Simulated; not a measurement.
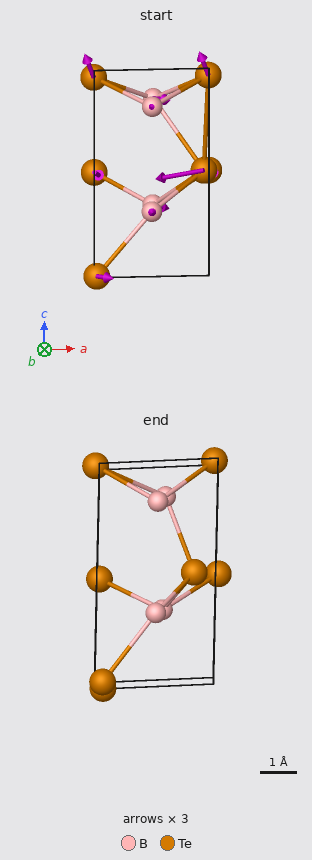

The structure of a crystal of BTe (a generated structure, set up in P1) (coarse preliminary run) before (top) and after (bottom) a relaxation, at one scale. The purple arrows give the displacements (the part carried along by the change of the cell is left out), magnified 3 times.

The picture is a ball-and-stick view of the cell of the calculation, seen along the b axis.

Computed with DFT PBE, scalar-relativistic, plane waves, PAW. Settings: plane-wave cutoff 420 eV; k-point mesh 6 × 6 × 6; occupations gaussian; smearing width 0.2 eV; no spin polarisation; cell and atoms relaxed; force threshold 0.025 eV/Å; at most 60 steps.

> Summarise the run.

The run was cut off at its time limit before the relaxation converged, so the last structure is only a point on the way. Over 3 geometry steps the energy falls by 147 meV per atom. Largest force component: 1.2 eV/Å at the start, 1 eV/Å at the end. The pressure goes from 1.92 to 0.21 GPa. The atom that moves furthest relative to the cell is a Te atom (0.52 Å roughly along [−3 1 0]). Largest moves by element: Te 0.52 Å, B 0.25 Å. Cell: a 3.261 → 3.382 Å (+3.7 %), b 7.174 → 6.857 Å (−4.4 %), c 6.874 → 7.173 Å (+4.4 %), β 88.8° → 86.5°. Volume +3.2 %. Some distances before and after: B–Te 2.810 → 3.450 Å, Te–Te 3.088 → 3.723 Å, B–Te 2.605 → 3.049 Å, B–Te 2.853 → 3.216 Å. Among the angles between lasting bonds that change: Te–B–Te 75.2° → 102.7°, B–Te–B 82.5° → 109.0°, Te–B–Te 138.5° → 120.2°. The space group stays P1 (No. 1).

Cost: the PBE cell relaxation behind this (8 atoms in its input) was stopped at its time limit after 5.2 min of wall time on one thread of Arm Neoverse V2, with a peak memory of 0.71 GiB. The command was `dft run input.yaml --threads 1 --pin off --max-ram 2048MiB --backend cpu --events-out ev --progress --plain --runs-dir out`. The host was shared, and the program was a development build.
